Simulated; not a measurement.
Run report: Al5As, single-point calculation

System: Al5As (P6/mmm, 6 atoms in the cell).
Method: DFT, PBE, dispersion d4, plane waves, PAW, no spin polarisation.

The structure was made by a generator, so it may or may not be a known phase. Figures and captions count atoms from 1; the log counts them from 0 in places.

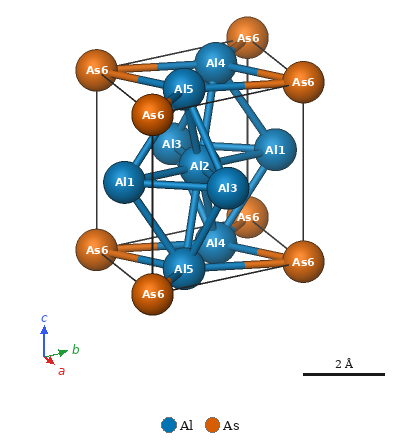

Fig. 1: The structure (ball-and-stick view of the cell of the calculation, seen slightly off an axis; atoms are numbered from 1 in the order of the input). An atom can appear more than once, as a periodic image.

**Input**
```yaml
crystal:
  lattice:
    - [5.3351271512, 0.0, 0.0]
    - [-2.6675635756, 4.6203556453, 0.0]
    - [0.0, 0.0, 4.58517905]
  atoms:
    - { symbol: Al, position: [0.5, 0.0, 0.5] }
    - { symbol: Al, position: [0.5, 0.5, 0.5] }
    - { symbol: Al, position: [0.0, 0.5, 0.5] }
    - { symbol: Al, position: [0.3333333333, 0.6666666667, 0.0] }
    - { symbol: Al, position: [0.6666666667, 0.3333333333, 0.0] }
    - { symbol: As, position: [0.0, 0.0, 0.0] }
basis:
  ecutwfc: 420
  precision: f64
kpoints:
  mp_grid: { grid: [12, 12, 8] }
hamiltonian:
  xc: pbe
  dispersion: d4
scf:
  occupations: { method: gaussian, width: 0.1 }
  eigensolver: { kind: davidson }
output:
  forces: true
  eigenvalues: true
  stress: true
```

Run on 1 thread of Arm Neoverse V1, 24 GiB of memory available, shared host.

Launch command:
```bash
dft run input.yaml --threads 1 --pin off --max-ram 2560MiB --backend cpu --events-out ev --progress --plain --runs-dir out
```

**The program's output**
```
Engine: dft, aarch64-unknown-linux-gnu
Pseudopotentials: kind: paw
Pseudopotential: Al, paw, valence charge 3, recommended cutoff 420 eV (normal), Al.paw
Pseudopotential: As, paw, valence charge 15, recommended cutoff 420 eV (normal), As.paw
Functional definition: PBE
  parameter kappa = 0.804
  parameter beta = 0.06672455060314922
  exchange = pbe_x(kappa = kappa, mu = beta*pi^2/3)
  correlation = pbe_c(beta = beta)
Crystal: 6 atoms, lattice volume = 113.026 Å³
Basis set: ecut = 420 eV, 2217 PW (Γ), exchange–correlation on 72×72×64 points (8 copies of the dense FFT grid, shifted against one another)
Bands: 21, of which v1, the nominal top of the filled ones, is band 15 counted from 1 (14 counted from 0)
Symmetry: 24 space group operations
Space group: P6/mmm (ITA 191), of the structure as read, at distance tolerance 4.8e-5 Å
k-points: 95 of 1152
Non-local potential: Al, projectors of the file, l = 0: 2, l = 1: 2, l = 2: 1
Non-local potential: As, projectors of the file, l = 0: 2, l = 1: 2, l = 2: 3, l = 3: 1
PAW form: soft (Blöchl's): semilocal exchange-correlation on the pseudo side does not see the compensation charge
PAW one-centre angular grid: Al, 110 points (default); XC on 64 Gauss nodes
PAW one-centre angular grid: As, 590 points (default); XC on 64 Gauss nodes
Initial density: superposition of atomic densities (neutral atoms: chi_scale 0, normalization atom), corrected by the library's trained network
Initial wavefunctions: pseudopotential atomic-orbital guess
Functional: x = pbe(κ = 0.804, μ = 0.2195149727645171), c = pbe(β = 0.06672455060314922)
SCF iter   1: F=—  HF=-7543.909344 eV  |F-HF|=—  |Δ(HF+E_count)|=         —  Δρ=1.58e-3  dr2=3.39e-3  ethr=1.77e-3  ⟨swp⟩=10.2  Hψ=10764  notcnv=0
preconditioner: auto → Kerker (q_TF=auto, 2.187 Å⁻¹)  [metal: Δε(μ)=0.012 eV  Ē_g=6.606 eV  σ=0.100 eV  W_gap=0.07  n_scr=20 (ndim 8)  ℏωp=15.6 eV  f_vac=0.000  D(μ)=2.30/eV (n_scr^D=8)]
SCF iter   2: F=—  HF=-7543.911128 eV  |F-HF|=—  |Δ(HF+E_count)|=   1.78e-3  Δρ=9.64e-4  dr2=1.02e-3  ethr=1.13e-5  ⟨swp⟩=5.0  Hψ=6020  notcnv=0  defer=6
SCF iter   3: F=—  HF=-7543.911242 eV  |F-HF|=—  |Δ(HF+E_count)|=   1.14e-4  Δρ=2.65e-4  dr2=1.35e-4  ethr=3.40e-6  ⟨swp⟩=3.1  Hψ=3973  notcnv=0  defer=2
iter 4 solved again at ethr=1.95e-8 eV; its pass at ethr=4.49e-7 eV (dr2=5.84e-6 eV) is discarded
SCF iter   4: F=—  HF=-7543.911198 eV  |F-HF|=—  |Δ(HF+E_count)|=   4.41e-5  Δρ=6.42e-5  dr2=5.45e-6  ethr=1.95e-8  ⟨swp⟩=4.2  Hψ=9106  notcnv=0  defer=2
SCF iter   5: F=—  HF=-7543.911117 eV  |F-HF|=—  |Δ(HF+E_count)|=   8.10e-5  Δρ=3.39e-5  dr2=1.90e-6  ethr=1.82e-8  ⟨swp⟩=2.1  Hψ=3502  notcnv=0  defer=1
SCF iter   6: F=—  HF=-7543.911118 eV  |F-HF|=—  |Δ(HF+E_count)|=   8.15e-7  Δρ=7.32e-6  dr2=1.13e-7  ethr=6.33e-9  ⟨swp⟩=3.3  Hψ=3866  notcnv=0  defer=1
SCF iter   7: F=-7543.911118 eV  HF=-7543.911118 eV  |F-HF|=1.96e-8  |Δ(HF+E_count)|=   5.08e-8  Δρ=2.73e-6  dr2=1.51e-8  ethr=3.76e-10  ⟨swp⟩=4.2  Hψ=5492  notcnv=0  defer=1
SCF 1 converged in 7 iterations: F = -7543.911118 eV  dr2 = 1.51e-8
  Residual-converged pass: ⟨swp⟩=3.0  Hψ=3866  notcnv=0  max |occ|·‖R‖ = 6.6e-6 eV (tolerance 6.7e-6 eV)  dr2=1.54e-8  dr2_onsite=1.33e-8  max |Δocc| = 6.0e-9
  greatest PAW one-centre occupation: 0.999 electrons in one spin orbital (limit 2), on the As atom at site 5 (counted from 0), in its partial waves of l = 2
SCF converged after 7 iterations
Free energy (F): -7543.911118 eV
Harris-Foulkes:  -7543.911118 eV  (|F-HF|=1.96e-8)
Internal energy: -7543.899658 eV  (E = F + TS)
E sigma→0 (E₀):  -7543.905388 eV
Entropy (-TS):   -0.011459 eV (-1.910 meV/atom)
Fermi energy:    7.444531 eV
--- Per-component energies (eV) ---
  E_band       = -228.221820
  E_kinetic    = 211.281460
  E_local      = -2298.614369  (includes V_loc(G=0)·N_el)
  E_nonlocal   = -617.863816
  E_hartree    = 1241.142327
  E_xc         = -275.262714
  E_vxc        = -220.384568  (∫ρ·V_xc dr)
  E_paw        = -4171.022050  (= ΣΔE_a)
  E_vpaw       = 215.069776  (= ΣTr[D̂ρ^β])
  E_aug_tail   = -0.000002  (compensation charges beyond the density's cutoff)
  E_ewald      = -1631.565356
  E_disp       = -1.995138  (pairwise vdW)
  E_smearing   = -0.011459  (= −TS)
  E_closure    = -0.000000  (closes the sum)
  Σ components = -7543.911118   (vs F -7543.911118, Δ=0.00e0)
--- Forces (eV/Å), atoms counted from 1 ---
  atom   1  Al     0.00000000    -0.00000000    -0.00000000
  atom   2  Al     0.00000000     0.00000000    -0.00000000
  atom   3  Al     0.00000000     0.00000000     0.00000000
  atom   4  Al    -0.00000000    -0.00000000     0.00000000
  atom   5  Al     0.00000000     0.00000000    -0.00000000
  atom   6  As     0.00000000     0.00000000     0.00000000
  max |Σ_I F_I| component: 2.31e-18 eV/Å
--- Stress (GPa, compression-positive) ---
       -2.756592      -0.000000       0.000000
       -0.000000      -2.756592      -0.000000
        0.000000      -0.000000      -2.728902
  P = ⅓ Tr σ = -2.7474 GPa (-27.474 kbar)
--- Band table (eV; the first three rows and the last of 95) ---
  k-point 0: bands = ["-28.5209", "-28.5209", "-28.5101", "-28.5101", "-28.5087", "-4.3259", "-0.6476", "2.2588", "3.3590", "3.7364", "3.7364", "3.7445", "3.7445", "5.0157", "8.1379", "8.4426", "9.2375", "9.2375", "9.8435", "9.8435", "10.2010"]
  k-point 1: bands = ["-28.5209", "-28.5209", "-28.5101", "-28.5101", "-28.5087", "-4.2530", "-0.7161", "2.3482", "2.7081", "3.8224", "3.8224", "3.8501", "3.8501", "5.9530", "7.6018", "7.7662", "8.6790", "8.6790", "8.7836", "8.7836", "11.2386"]
  k-point 2: bands = ["-28.5209", "-28.5209", "-28.5101", "-28.5101", "-28.5087", "-4.0529", "-0.9483", "1.9761", "2.6035", "4.0677", "4.0677", "4.1659", "4.1659", "6.4400", "6.7586", "7.4969", "7.4969", "7.6991", "7.6991", "7.9811", "12.9663"]
  k-point 94: bands = ["-28.5209", "-28.5209", "-28.5101", "-28.5101", "-28.5086", "-3.1308", "0.2215", "0.2215", "0.6781", "0.6781", "2.4142", "5.8626", "6.7796", "6.7796", "7.4531", "7.4531", "7.9447", "11.4895", "11.4895", "11.9257", "12.4498"]
```

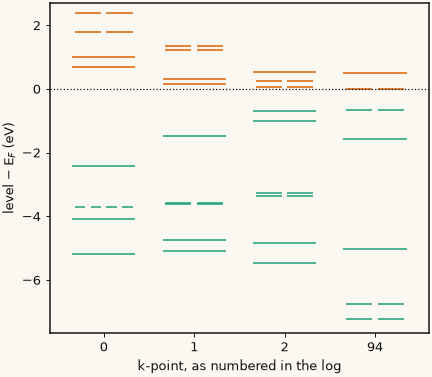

Fig. 2: Kohn–Sham levels near the Fermi level (dotted) at the few k-points that the log prints; levels within 0.02 eV of each other stand side by side. The system is metallic on the full mesh.

**Key numbers**

| quantity | value |
| --- | --- |
| outcome | converged |
| space group (tolerance 0.01 Å) | P6/mmm (191) |
| electrons treated | 30 |
| free energy | −7543.9111 eV |
| Fermi energy | 7.445 eV |
| gap on the k-point mesh | none (metallic) |
| pressure | −2.75 GPa |
| largest force (length of the vector) | under 0.001 eV/Å |
| wall time | 18 s |
| peak memory | 0.41 GiB |

**Notes**

Settings chosen away from the usual ones: hamiltonian.dispersion set to d4; scf.eigensolver.kind set to davidson; basis.precision set to f64.
